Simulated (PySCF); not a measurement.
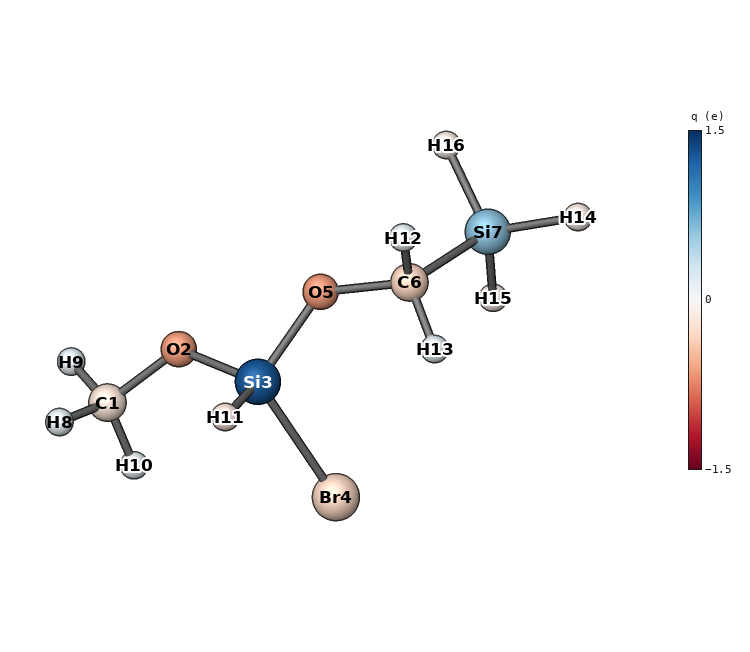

Atoms are coloured by their IAO charges. The geometry was computed by an optimisation with GFN2-xTB. No frequency run is at hand to confirm it as a minimum. Method: PBE0/pcSseg-1, gas phase (PySCF 2.14.0).

Give the IAO charges atom by atom.

```csv
atom,value (e)
C1,−0.20
O2,−0.63
Si3,1.28
Br4,−0.30
O5,−0.64
C6,−0.32
Si7,0.62
H8,0.13
H9,0.16
H10,0.14
H11,−0.17
H12,0.15
H13,0.13
H14,−0.13
H15,−0.11
H16,−0.11
```

The geometry is semi-empirical. Around Br, Si such bond lengths and angles can be off by a tenth of an ångström or more and by several degrees, and values that hang on the shape move with them.

Timing: the PBE0/pcSseg-1 NMR shielding run behind this (16 atoms in its input) took 52 s of wall time on one thread of Arm Neoverse V1, with a peak memory of 1 GiB. The host was shared, so the time is rough.
